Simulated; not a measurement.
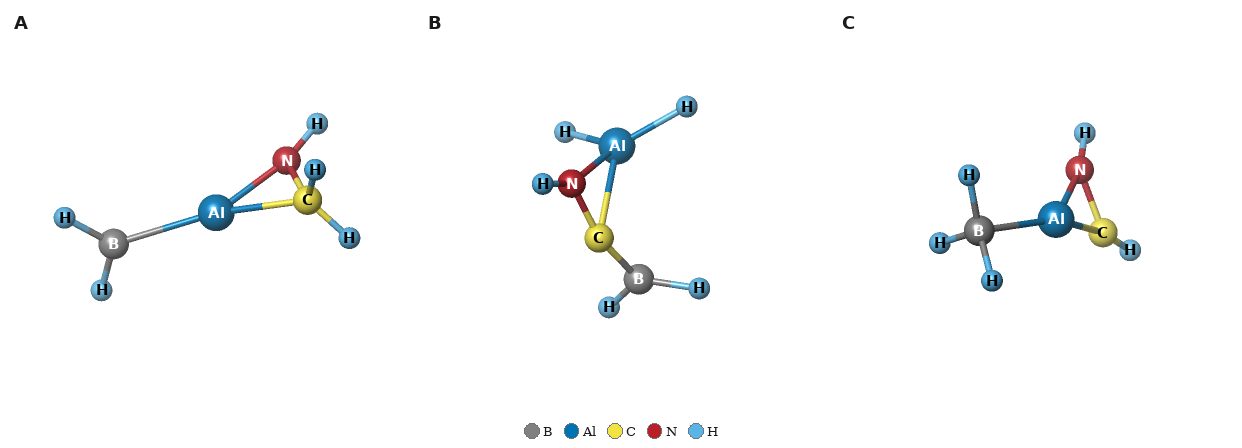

3 stationary structures of one formula. Geometries: PBE0-D4/def2-TZVP. Electronic energies: PBE-D4/def2-TZVPP, without zero-point energy. No frequency run is at hand to confirm each as a minimum. Each is one conformer, not always the lowest.

Which is lowest in energy, and by how much?

B is lowest; C lies 18.6 kcal/mol above it, A lies 35.8 kcal/mol above it.

Timing: 3 timed runs behind this (PBE-D4/def2-TZVPP; inputs of 9 atoms) took 2.4 to 2.9 s of wall time each, on 2 threads of Arm Neoverse V2. The hosts were shared with other jobs. The program was a development build.
